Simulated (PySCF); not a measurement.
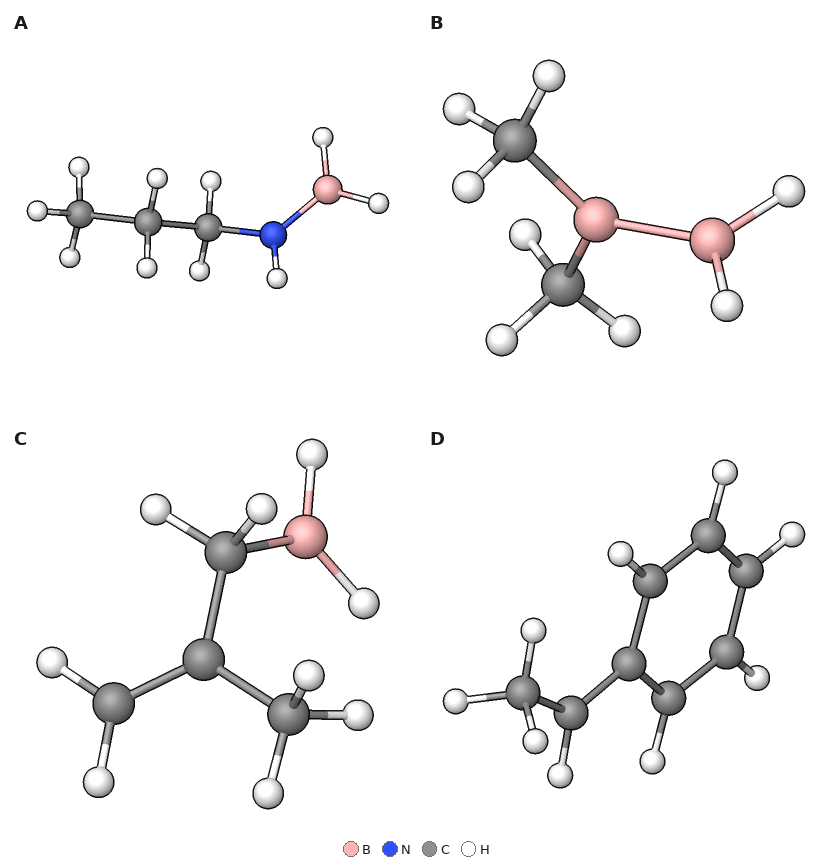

Figure drawn from computed geometries.

### Which panel belongs to which SMILES?
(1) BNCCC
(2) BCC(=C)C
(3) C[CH+]c1ccccc1
(4) BB(C)C

A is (1), B is (4), C is (2), D is (3).

Run times: 4 timed runs behind this (inputs of 12 to 17 atoms) took 8.5 to 65 s of wall time each, on one thread (processor not recorded).
